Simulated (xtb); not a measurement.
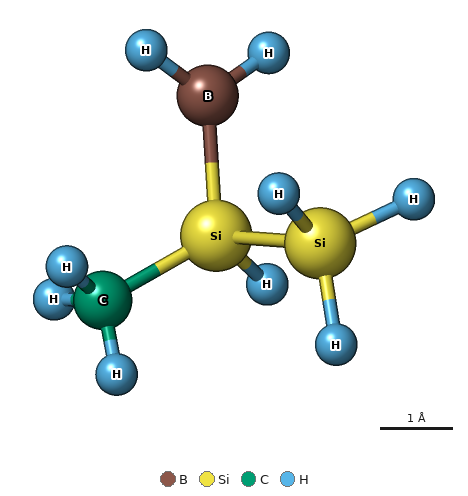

**Figure 1.** The input geometry (ball-and-stick view, seen at a tilt). Bond lengths as drawn: B–H 1.20 Å, B–Si 1.99 Å, C–H 1.09 Å, C–Si 1.88 Å, H–Si 1.49 Å and Si–Si 2.36 Å.

# Run report: CH$_{9}$BSi$_{2}$, energy and gradient calculation

- system: CH$_{9}$BSi$_{2}$, SMILES B[SiH](C)[SiH3]
- method: GFN1-xTB (xtb 6.7.1)

The geometry comes from this level: PBE0-D4/def2-TZVP.

Input file (in.coord)
```
$coord angs
     1.5891000     1.1093000    -0.6559000  B
     0.0006000     0.5507000     0.3970000  Si
     0.2788000    -0.7347000     1.7428000  C
    -1.3245000    -0.3839000    -1.3178000  Si
     1.5827000     2.1309000    -1.2784000  H
     2.5356000     0.3879000    -0.7880000  H
    -0.7886000     1.7008000     0.9287000  H
    -0.6693000    -1.0853000     2.1555000  H
     0.8700000    -0.3154000     2.5601000  H
     0.8186000    -1.5957000     1.3425000  H
    -1.6551000     0.6244000    -2.3602000  H
    -0.6213000    -1.5218000    -1.9722000  H
    -2.5962000    -0.9020000    -0.7395000  H
$end
```

Run on 1 thread of Intel Xeon (Granite Rapids), 192 GiB of memory available, shared host.

Run as:
```bash
xtb in.coord --json --grad --gfn 1 | tee run.log
```

Log
```
* xtb version 6.7.1
   ID    Z sym.   atoms
    1    5 B      1
    2   14 Si     2, 4
    3    6 C      3
    4    1 H      5-13

           -------------------------------------------------
          |                Calculation Setup                |
           -------------------------------------------------

          program call               : xtb in.coord --json --grad --gfn 1
          coordinate file            : in.coord
          omp threads                :                     1

           -------------------------------------------------
          |                 G F N 1 - x T B                 |
           -------------------------------------------------

      * Hamiltonian:
        H0-scaling (s, p, d)           1.850000    2.250000    2.000000
        zeta-weighting                 0.000000
      * Dispersion:
        s8                             2.400000
        a1                             0.630000
        a2                             5.000000
        s9                             0.000000
      * Repulsion:
        kExp                           1.500000
        rExp                           1.000000
      * Coulomb:
        alpha                          2.000000
        third order                    atomic
        anisotropic                    false
      * Halogen bond correction:
        rad-scale                      1.300000
        damping                        0.440000

          ...................................................
          :                      SETUP                      :
          :.................................................:
          :  # basis functions                  46          :
          :  # atomic orbitals                  44          :
          :  # shells                           28          :
          :  # electrons                        24          :
          :  # halogen bonds                     0          :
          :  max. iterations                   250          :
          :  Hamiltonian                  GFN1-xTB          :
          :  restarted?                      false          :
          :  GBSA solvation                  false          :
          :  PC potential                    false          :
          :  electronic temp.          300.0000000     K    :
          :  accuracy                    1.0000000          :
          :  -> integral cutoff          0.2500000E+02      :
          :  -> integral neglect         0.1000000E-07      :
          :  -> SCF convergence          0.1000000E-05 Eh   :
          :  -> wf. convergence          0.2000000E-04 e    :
          :  Broyden damping             0.4000000          :
          :  net charge                          0          :
          :  unpaired electrons                  0          :
          ...................................................

 iter      E             dE          RMSdq      gap      omega  full diag
   1    -12.1119148 -0.121119E+02  0.666E+00    2.46       0.0  T
   2    -12.1298501 -0.179353E-01  0.396E+00    2.25       1.0  T
   3    -12.1304039 -0.553757E-03  0.785E-01    1.87       1.0  T
   4    -12.1333592 -0.295537E-02  0.192E-01    2.04       1.0  T
   5    -12.1334699 -0.110629E-03  0.225E-02    2.06       1.2  T
   6    -12.1334738 -0.393718E-05  0.461E-03    2.06       6.0  T
   7    -12.1334738 -0.379913E-07  0.142E-03    2.06      19.6  T
   8    -12.1334738 -0.491706E-08  0.505E-04    2.06      54.9  T
   9    -12.1334738 -0.848217E-09  0.104E-04    2.06     267.6  T
  10    -12.1334738 -0.138698E-10  0.452E-05    2.06     613.6  T

   *** convergence criteria satisfied after 10 iterations ***

         #    Occupation            Energy/Eh            Energy/eV
      -------------------------------------------------------------
         1        2.0000           -0.6590838             -17.9346
       ...           ...                  ...                  ...
         6        2.0000           -0.5258339             -14.3087
         7        2.0000           -0.4812335             -13.0950
         8        2.0000           -0.4805375             -13.0761
         9        2.0000           -0.4736020             -12.8874
        10        2.0000           -0.4583221             -12.4716
        11        2.0000           -0.4341598             -11.8141
        12        2.0000           -0.4009858             -10.9114 (HOMO)
        13                         -0.3253234              -8.8525 (LUMO)
        14                         -0.2466080              -6.7105
        15                         -0.2179336              -5.9303
        16                         -0.1895176              -5.1570
        17                         -0.1808608              -4.9215
       ...                                ...                  ...
        44                          1.4272866              38.8384
      -------------------------------------------------------------
                  HL-Gap            0.0756624 Eh            2.0589 eV
             Fermi-level           -0.3631546 Eh           -9.8819 eV

 SCC (total)                   0 d,  0 h,  0 min,  0.010 sec
 SCC setup                      ...        0 min,  0.000 sec (  0.706%)
 Dispersion                     ...        0 min,  0.000 sec (  0.316%)
 classical contributions        ...        0 min,  0.000 sec (  0.140%)
 integral evaluation            ...        0 min,  0.003 sec ( 25.430%)
 iterations                     ...        0 min,  0.003 sec ( 27.516%)
 molecular gradient             ...        0 min,  0.005 sec ( 44.256%)
 printout                       ...        0 min,  0.000 sec (  1.548%)

         :::::::::::::::::::::::::::::::::::::::::::::::::::::
         ::                     SUMMARY                     ::
         :::::::::::::::::::::::::::::::::::::::::::::::::::::
         :: total energy             -12.004557643189 Eh    ::
         :: gradient norm              0.035881471176 Eh/a0 ::
         :: HOMO-LUMO gap              2.058879828540 eV    ::
         ::.................................................::
         :: SCC energy               -12.133473840545 Eh    ::
         :: -> electrostatic           0.007131799400 Eh    ::
         :: repulsion energy           0.133551330462 Eh    ::
         :: dispersion energy         -0.004635133105 Eh    ::
         :: halogen bond corr.         0.000000000000 Eh    ::
         :: add. restraining           0.000000000000 Eh    ::
         :: total charge               0.000000000000 e     ::
         :::::::::::::::::::::::::::::::::::::::::::::::::::::

           -------------------------------------------------
          |                Property Printout                |
           -------------------------------------------------

    * Orbital Energies and Occupations

         #    Occupation            Energy/Eh            Energy/eV
      -------------------------------------------------------------
         1        2.0000           -0.6590838             -17.9346
         2        2.0000           -0.6320174             -17.1981
         3        2.0000           -0.5962832             -16.2257
         4        2.0000           -0.5499852             -14.9659
         5        2.0000           -0.5266957             -14.3321
         6        2.0000           -0.5258339             -14.3087
         7        2.0000           -0.4812335             -13.0950
         8        2.0000           -0.4805375             -13.0761
         9        2.0000           -0.4736020             -12.8874
        10        2.0000           -0.4583221             -12.4716
        11        2.0000           -0.4341598             -11.8141
        12        2.0000           -0.4009858             -10.9114 (HOMO)
        13                         -0.3253234              -8.8525 (LUMO)
        14                         -0.2466080              -6.7105
        15                         -0.2179336              -5.9303
        16                         -0.1895176              -5.1570
        17                         -0.1808608              -4.9215
        18                         -0.1741442              -4.7387
        19                         -0.1427371              -3.8841
        20                         -0.1206700              -3.2836
        21                         -0.0929994              -2.5306
        22                         -0.0877560              -2.3880
        23                         -0.0726067              -1.9757
       ...                                ...                  ...
        44                          1.4272866              38.8384
      -------------------------------------------------------------
                  HL-Gap            0.0756624 Eh            2.0589 eV
             Fermi-level           -0.3631546 Eh           -9.8819 eV

  Mulliken/CM5 charges         n(s)   n(p)   n(d)
     1B     0.12520 -0.10094   1.052  1.823  0.000
     2Si    0.07069 -0.04830   1.327  2.051  0.552
     3C    -0.18535 -0.29222   1.005  3.180  0.000
     4Si    0.18368 -0.05517   1.349  2.042  0.425
     5H    -0.05991  0.04272   1.060  0.000  0.000
     6H    -0.06133  0.04100   1.061  0.000  0.000
     7H    -0.06036  0.02121   1.060  0.000  0.000
     8H     0.06098  0.11557   0.939  0.000  0.000
     9H     0.06119  0.11567   0.939  0.000  0.000
    10H     0.06009  0.11509   0.940  0.000  0.000
    11H    -0.06490  0.01545   1.065  0.000  0.000
    12H    -0.06774  0.01236   1.068  0.000  0.000
    13H    -0.06224  0.01757   1.062  0.000  0.000

Wiberg/Mayer (AO) data.
largest (>0.10) Wiberg bond orders for each atom

 ---------------------------------------------------------------------------
     #   Z sym  total        # sym  WBO       # sym  WBO       # sym  WBO
 ---------------------------------------------------------------------------
     1   5 B    3.131 --     2 Si   1.064     5 H    0.929     6 H    0.926
                             4 Si   0.131
     2  14 Si   4.379 --     1 B    1.064     3 C    1.052     4 Si   0.971
                             7 H    0.889
     3   6 C    3.958 --     2 Si   1.052     8 H    0.935     9 H    0.933
                            10 H    0.932
     4  14 Si   3.938 --     2 Si   0.971    11 H    0.915    12 H    0.914
                            13 H    0.903     1 B    0.131
     5   1 H    0.996 --     1 B    0.929
     6   1 H    0.996 --     1 B    0.926
     7   1 H    0.990 --     2 Si   0.889
     8   1 H    0.996 --     3 C    0.935
     9   1 H    0.997 --     3 C    0.933
    10   1 H    0.996 --     3 C    0.932
    11   1 H    0.989 --     4 Si   0.915
    12   1 H    0.989 --     4 Si   0.914
    13   1 H    0.991 --     4 Si   0.903
 ---------------------------------------------------------------------------

Topologies differ in total number of bonds
Writing topology from bond orders to xtbtopo.mol

 dipole moment from electron density (au)
     X       Y       Z
   0.1576  -0.2926   0.4873  total (Debye):    1.499

           -------------------------------------------------
          | TOTAL ENERGY              -12.004557643189 Eh   |
          | GRADIENT NORM               0.035881471176 Eh/α |
          | HOMO-LUMO GAP               2.058879828540 eV   |
           -------------------------------------------------

------------------------------------------------------------------------
------------------------------------------------------------------------
 total:
 *  cpu-time:     0 d,  0 h,  0 min,  0.017 sec
 * ratio c/w:     0.999 speedup
 SCF:
 *  cpu-time:     0 d,  0 h,  0 min,  0.010 sec
 * ratio c/w:     0.999 speedup
```

Standard error
```
normal termination of xtb
```

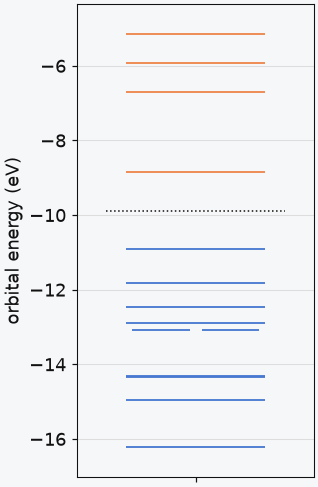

**Figure 2.** Orbital energies near the frontier; the dotted line parts filled from empty levels, and levels within 0.02 eV of each other stand side by side. Highest filled −10.91 eV, lowest empty −8.85 eV, 2.06 eV apart.

Results in brief

- outcome: converged
- electrons treated: 24
- total energy: −12.004558 hartree
- dispersion energy: −0.004635 hartree
- basis functions: 46
- largest force: 1.122 eV/Å
- HOMO: −10.91 eV
- LUMO: −8.85 eV
- dipole moment: 1.50 D
- peak memory: 0.068 GiB
